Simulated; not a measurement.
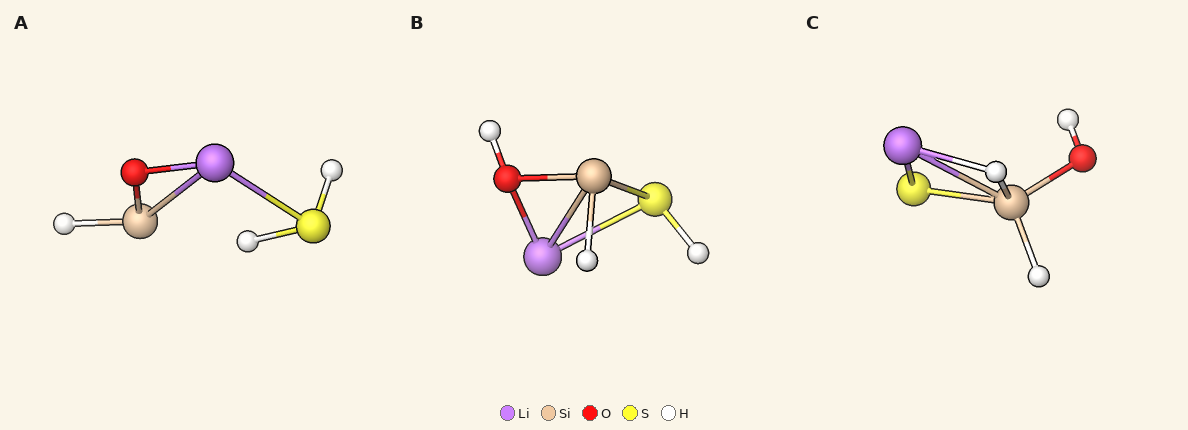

3 stationary structures of one formula. Geometries: PBE-D4/def2-SVP. Electronic energies: PBE-D4/def2-SVP, without zero-point energy. No frequency run is at hand to confirm each as a minimum. Each is one conformer, not always the lowest.

Question: Which structure is the most stable?

Answer: C is lowest (C1); B lies 74.7 kJ/mol above it (C1), A lies 171.6 kJ/mol above it (C1).

Timing: 3 timed runs behind this (inputs of 7 atoms) needed 7 to 15 s of wall time each, on 2 threads of AMD EPYC 9R45. The hosts were shared, so the times are rough. The program was a development build.
